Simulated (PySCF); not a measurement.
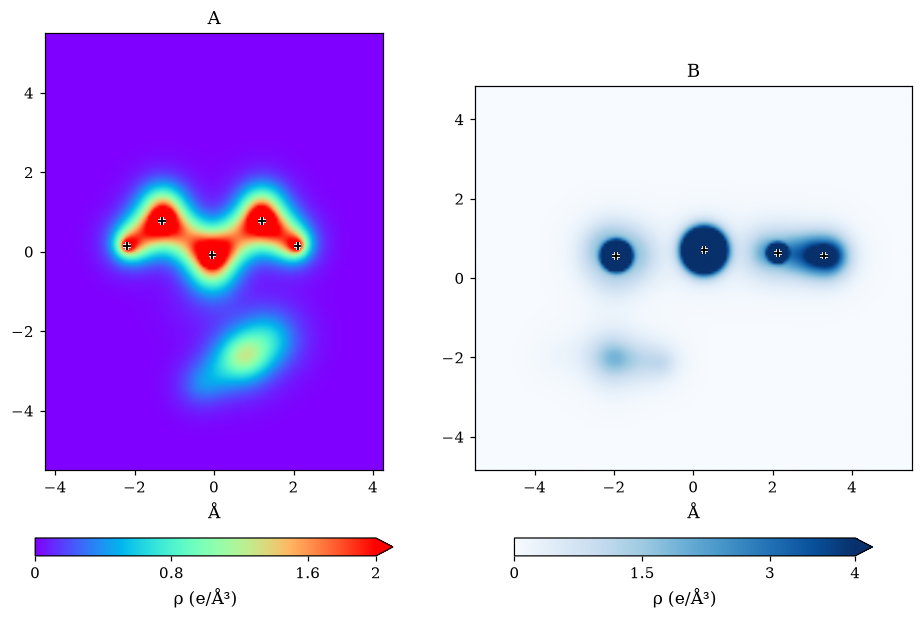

The electron density of 2 systems, each on a plane through atoms (crosses mark nuclei in the plane).

Level of theory: CAM-B3LYP/def2-SVPD, SCF density, gas phase (PySCF).

System 1: C5H10SSe, the plane of atoms C2, C3 and H11. Geometry: GFN2-xTB.

```xyz
17

C    -1.2502    1.3974    0.2789
C    -0.4371    0.1623   -0.0791
C    -1.3207   -0.9621   -0.5962
C     0.4041   -0.2985    1.1051
S     1.6877   -1.4519    0.5460
C     2.3726   -0.2680   -0.6244
Se    0.8818    0.6509   -1.5485
H    -0.6002    2.2085    0.6028
H    -1.8176    1.7353   -0.5865
H    -1.9474    1.1672    1.0832
H    -0.7203   -1.8420   -0.8213
H    -2.0635   -1.2314    0.1537
H    -1.8369   -0.6523   -1.5029
H    -0.2088   -0.8285    1.8332
H     0.8992    0.5435    1.5937
H     2.9820   -0.7937   -1.3558
H     2.9683    0.4751   -0.0921
```

System 2: C5H8CuNS (Cu(THT)(CN)), the plane of atoms S2, Cu1 and C15. Geometry: PBE0-D3(BJ)/def2-SVP.

```xyz
16

Cu    1.0351   -1.0986   -1.7940
S     1.0544   -1.1058    0.4365
C    -0.7688   -1.1541    0.7598
C    -1.1632    0.2543    1.1966
C    -0.2325    1.2355    0.4946
C     1.1733    0.7074    0.7177
H    -0.9588   -1.9153    1.5283
H    -1.2692   -1.4601   -0.1686
H    -2.2224    0.4457    0.9683
H    -1.0409    0.3505    2.2877
H    -0.4488    1.2640   -0.5870
H    -0.3374    2.2602    0.8830
H     1.9254    1.1185    0.0312
H     1.5145    0.8630    1.7523
C     0.9085   -0.9529   -3.6427
N     0.7964   -0.8464   -4.7973
```

Which map belongs to which system?

Panel A is system 1, C5H10SSe: the plane holds C and H. C–C (1.52 Å): ρ is about 1.7 e/Å³ halfway. Panel B is system 2, C5H8CuNS: the plane holds Cu, S, C and N. C–N (1.16 Å): ρ at the midpoint is about 3.5 e/Å³.

Of two timed runs behind this (TDDFT CAM-B3LYP/def2-SVPD; inputs of 16 to 17 atoms), the shorter took 81 s of wall time and the longer 8.8 min, on one thread of Arm Neoverse V1. The hosts were shared, so the times are rough.
